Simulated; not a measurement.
# Calculations on C₄H₁₂OSi

### Relaxation

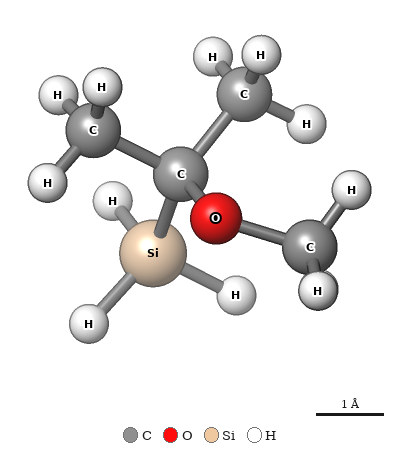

C₄H₁₂OSi, before the relaxation. A ball-and-stick model, seen at a tilt.

The run was meant to prepare an end point of a later path (torsion) calculation, from a guessed geometry; whether the relaxed structure still is that end point isn't judged here.

The calculation used RKS PBE/STO-3G.

The input:
```yaml
crystal:
  periodic: [false, false, false]
  atoms:
    - { symbol: C, position_ang: [0.8895, -1.2314, 1.6601] }
    - { symbol: O, position_ang: [0.7676, 0.1295, 1.1224] }
    - { symbol: C, position_ang: [0.0196, 0.301, -0.142] }
    - { symbol: C, position_ang: [0.6413, -0.6742, -1.2063] }
    - { symbol: C, position_ang: [0.4318, 1.7239, -0.6011] }
    - { symbol: Si, position_ang: [-1.9186, 0.2159, 0.0167] }
    - { symbol: H, position_ang: [-0.1209, -1.6413, 1.7364] }
    - { symbol: H, position_ang: [1.5376, -1.7941, 1.0315] }
    - { symbol: H, position_ang: [1.2791, -1.1094, 2.6926] }
    - { symbol: H, position_ang: [0.1714, -0.4459, -2.1725] }
    - { symbol: H, position_ang: [0.2715, -1.7182, -0.9545] }
    - { symbol: H, position_ang: [1.681, -0.6544, -1.2401] }
    - { symbol: H, position_ang: [1.4689, 1.8561, -0.6965] }
    - { symbol: H, position_ang: [-0.0497, 2.0069, -1.5279] }
    - { symbol: H, position_ang: [0.1197, 2.4614, 0.1636] }
    - { symbol: H, position_ang: [-2.3003, -1.1363, 0.466] }
    - { symbol: H, position_ang: [-2.3996, 1.2263, 1.0035] }
    - { symbol: H, position_ang: [-2.5274, 0.4955, -1.3001] }
basis:
  gaussian: { orbitals: STO-3G }
hamiltonian:
  xc: pbe
relax:
  f_tol: 0.015
  max_steps: 40
output:
  orbitals: {}
```

Run as
```bash
dft run input.yaml --threads 1 --pin off --max-ram 2048MiB --backend cpu --events-out ev --progress --plain --runs-dir out
```

> What does the optimiser find from here?

The atom that moves furthest after the best rigid fit is H8 (0.54 Å). By element the largest moves are H 0.54 Å, C 0.23 Å, Si 0.19 Å, O 0.18 Å. Near-neighbour distances that change, for instance: C4–H12 1.040 → 1.107 Å, C5–H13 1.050 → 1.107 Å, C1–H8 1.064 → 1.118 Å, Si6–H17 1.492 → 1.455 Å. Among the angles between lasting bonds that change: C1–O2–C3 117.5° → 110.1°, H7–C1–H8 114.0° → 107.7°, O2–C1–H7 107.2° → 113.0°. After 11 geometry steps the energy has fallen by 0.652 eV. Largest force component: 5 eV/Å at the start, 0.004 eV/Å at the end.

History of the run:

```
step  E − E(0), eV  largest force component, eV/Å
   0        0.0000                         4.9562
   1       -0.5677                         1.0076
   2       -0.6334                         0.3945
   3       -0.6389                         0.1784
   4       -0.6421                         0.0449
   5       -0.6452                         0.1366
   6       -0.6472                         0.1609
   7       -0.6494                         0.1174
   8       -0.6509                         0.0772
   9       -0.6516                         0.0578
  10       -0.6520                         0.0220
  11       -0.6520                         0.0040
```

Final geometry:

```xyz
18

C     0.7069   -1.1072    1.7336
O     0.9321    0.1997    1.0917
C     0.1228    0.3034   -0.1627
C     0.6386   -0.6893   -1.2767
C     0.4228    1.7746   -0.6301
Si   -1.7879    0.0955    0.0695
H    -0.3618   -1.2748    2.0215
H     1.0314   -1.9776    1.1113
H     1.3197   -1.0984    2.6616
H     0.1488   -0.4598   -2.2419
H     0.4171   -1.7425   -1.0232
H     1.7325   -0.5828   -1.4085
H     1.5114    1.9102   -0.7775
H    -0.0905    1.9958   -1.5843
H     0.0839    2.5029    0.1307
H    -2.1722   -1.3042    0.1773
H    -2.2410    0.8062    1.2559
H    -2.4522    0.6595   -1.0964
```

After the run, drawn alike:

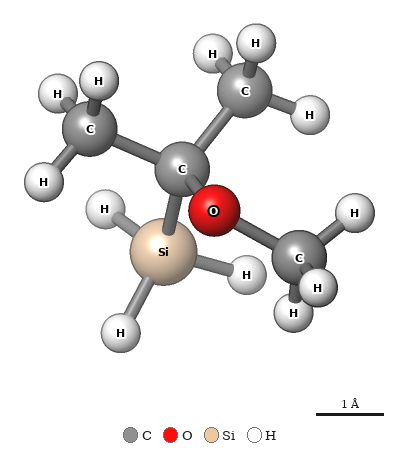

Limits of the set-up: STO-3G is a minimal basis, so the numbers are rough.

### Relaxation

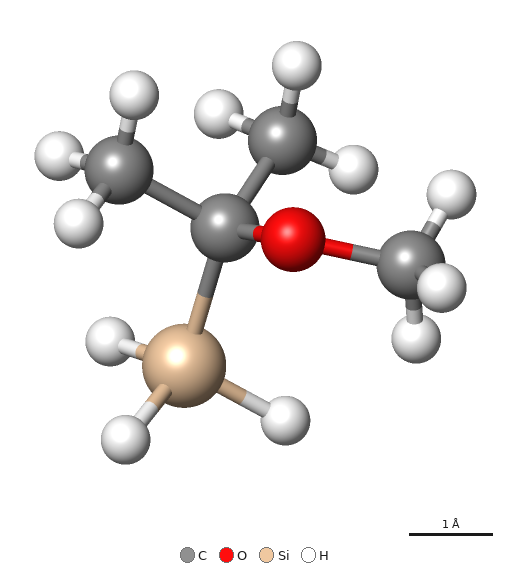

Starting structure of C4H12OSi. The picture is a ball-and-stick view, seen at a tilt.

The run was meant to prepare an end point of a later path (torsion) calculation, from a guessed geometry; whether the relaxed structure still is that end point isn't judged here.

Theory: RKS PBE/STO-3G.

Input file:
```yaml
crystal:
  periodic: [false, false, false]
  atoms:
    - { symbol: C, position_ang: [0.8895, -1.2314, 1.6601] }
    - { symbol: O, position_ang: [0.7676, 0.1295, 1.1224] }
    - { symbol: C, position_ang: [0.0196, 0.301, -0.142] }
    - { symbol: C, position_ang: [0.6413, -0.6742, -1.2063] }
    - { symbol: C, position_ang: [0.4318, 1.7239, -0.6011] }
    - { symbol: Si, position_ang: [-1.9186, 0.2159, 0.0167] }
    - { symbol: H, position_ang: [-0.1209, -1.6413, 1.7364] }
    - { symbol: H, position_ang: [1.5376, -1.7941, 1.0315] }
    - { symbol: H, position_ang: [1.2791, -1.1094, 2.6926] }
    - { symbol: H, position_ang: [1.72319, -0.4859, -1.22938] }
    - { symbol: H, position_ang: [0.27504, -0.32964, -2.22474] }
    - { symbol: H, position_ang: [0.40153, -1.67487, -1.05245] }
    - { symbol: H, position_ang: [1.4689, 1.8561, -0.6965] }
    - { symbol: H, position_ang: [-0.0497, 2.0069, -1.5279] }
    - { symbol: H, position_ang: [0.1197, 2.4614, 0.1636] }
    - { symbol: H, position_ang: [-2.3003, -1.1363, 0.466] }
    - { symbol: H, position_ang: [-2.3996, 1.2263, 1.0035] }
    - { symbol: H, position_ang: [-2.5274, 0.4955, -1.3001] }
basis:
  gaussian: { orbitals: STO-3G }
hamiltonian:
  xc: pbe
relax:
  f_tol: 0.015
  max_steps: 40
output:
  orbitals: {}
```

Launched with:
```bash
dft run input.yaml --threads 1 --pin off --max-ram 2048MiB --backend cpu --events-out ev --progress --plain --runs-dir out
```

Where does the relaxation end?

H17 moves most after the best rigid fit: 0.52 Å. By element the largest moves are H 0.52 Å, C 0.22 Å, Si 0.19 Å, O 0.19 Å. Near-neighbour distances that change, for instance: C4–H12 1.040 → 1.106 Å, C5–H13 1.050 → 1.107 Å, C1–H8 1.064 → 1.118 Å, Si6–H17 1.492 → 1.455 Å. Bond angles that change, for instance: C1–O2–C3 117.5° → 110.1°, H7–C1–H8 114.0° → 107.7°, O2–C1–H7 107.2° → 113.0°. The energy falls by 60.2 kJ/mol in 11 geometry steps. Largest force component: 3.7 eV/Å at the start, 0.0062 eV/Å at the end. The run took 78 s on 1 thread of Intel(R) Xeon(R) Processor @ 2.70GHz (shared host), peak memory 0.15 GiB.

The structure at the end:

```xyz
18

C     0.7194   -1.1023    1.7182
O     0.9351    0.2150    1.0949
C     0.1359    0.3251   -0.1655
C     0.6735   -0.6470   -1.2870
C     0.4235    1.8055   -0.6115
Si   -1.7742    0.0918    0.0467
H    -0.3501   -1.2867    1.9926
H     1.0614   -1.9609    1.0891
H     1.3220   -1.0975    2.6528
H     1.7665   -0.5239   -1.4097
H     0.1874   -0.4133   -2.2529
H     0.4649   -1.7058   -1.0471
H     1.5115    1.9549   -0.7487
H    -0.0848    2.0333   -1.5668
H     0.0707    2.5201    0.1558
H    -2.1436   -1.3131    0.1352
H    -2.2470    0.7844    1.2357
H    -2.4336    0.6598   -1.1196
```

The end point in the same view:

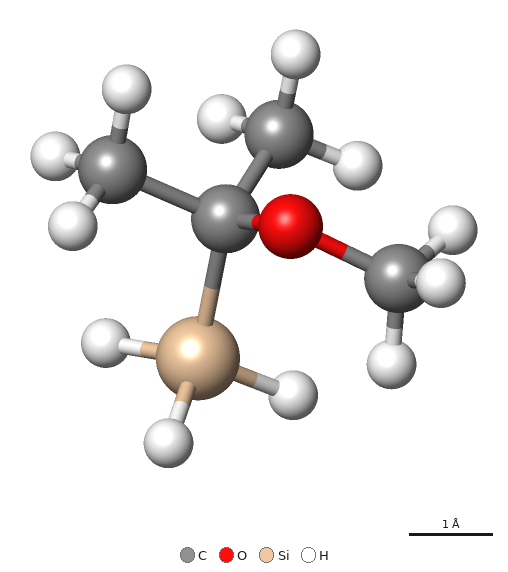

Limits of the set-up: STO-3G is a minimal basis, so the numbers are rough.

### Path

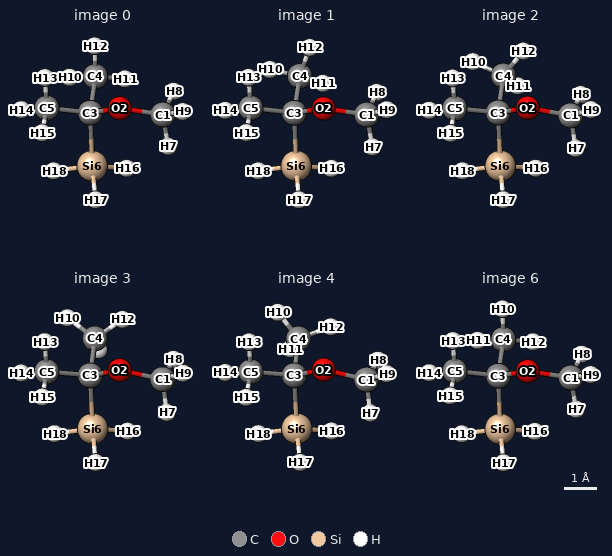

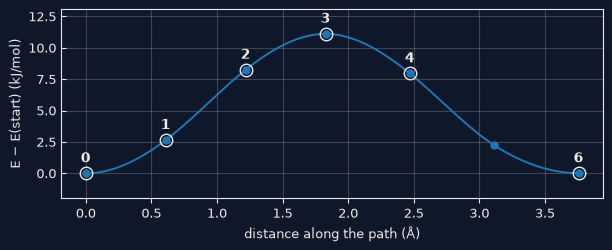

NEB run on C$_{4}$H$_{12}$OSi. Images are numbered from 0 (start) to 6 (end). Style: ball-and-stick. Shown at a tilt.

These are results of RKS PBE/STO-3G, not measurements. Settings: 5 movable images; climbing image; force threshold 0.03 eV/Å; iteration limit 48; starting path by image-dependent pair potential.

**Describe the mechanism and the energy profile.**

The barrier is about 11.1 kJ/mol in both directions, with image 3 at the top; the ends have the same energy. The motion is a rotation about the C3–C4 bond by about 120°. No bond forms or breaks between the ends. The band is converged.

Limits of the set-up: STO-3G is a minimal basis, so the numbers are rough.
